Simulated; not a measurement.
The calculation's input:

```
crystal:
  periodic: [false, false, false]
  atoms:
    - {symbol: C, position_ang: [-0.026842, -0.298165, -2.286259]}
    - {symbol: O, position_ang: [-0.692009, 0.255579, -3.001599]}
    - {symbol: F, position_ang: [-1.095273, -0.352722, 0.836686]}
    - {symbol: C, position_ang: [0.194532, -0.036184, 1.092756]}
    - {symbol: F, position_ang: [0.433049, 1.205578, 0.612605]}
    - {symbol: H, position_ang: [0.345745, -0.028717, 2.175599]}
    - {symbol: H, position_ang: [0.840897, -0.745268, 0.570211]}
basis:
  gaussian: {orbitals: "def2-TZVPPD.json"}
hamiltonian: {xc: pbe0, dispersion: d4}
output: {orbitals: {seedname: orbitals}}
```

Launched as:

```sh
dft run in.yaml --threads 4 --pin off --events-out ev --progress --plain --max-ram 9574MiB
```

Geometry: PBE0-D4/def2-TZVP.

These are results of RKS PBE0-D4/def2-TZVPPD, not measurements.

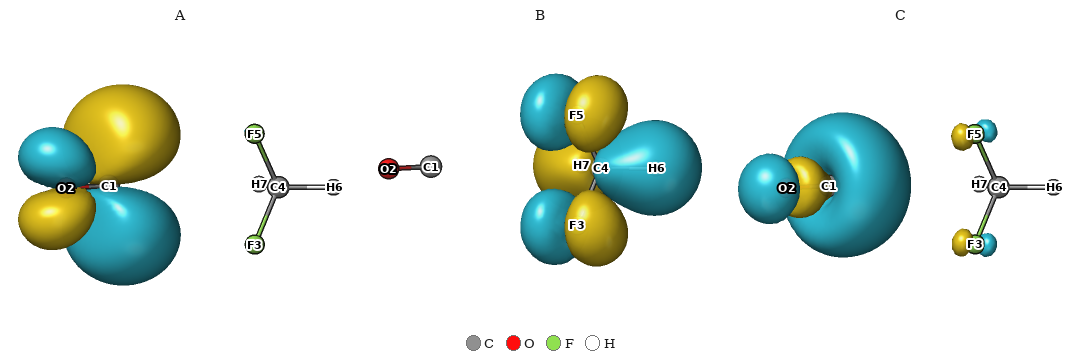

CO···CH₂F₂. Three frontier orbitals at ±0.1 Å⁻³ᐟ² (yellow and cyan are the two phases), in no order.

Order the three orbitals by energy and name them.

Answer. C is the HOMO−1 (−10.68 eV). Its weight (Hirshfeld) is mainly on C1 (about 80 %) and O2 (about 15 %). B is the HOMO (−9.94 eV). It lies mainly on F3 (about 25 %), F5 (about 25 %), C4 (about 25 %), H6 (about 15 %) and H7 (about 15 %). A is the LUMO (−0.64 eV). By Hirshfeld shares it lies mainly on C1 (about 70 %) and O2 (about 30 %); π-antibonding (π*) across C1–O2.

What is the HOMO–LUMO gap?

Answer. 9.30 eV between the orbital energies.

Timing: the PBE0-D4/def2-TZVPPD run behind this (7 atoms in its input) needed 2 s on 4 threads of Arm Neoverse V1. The host was shared, and the program was a development build.
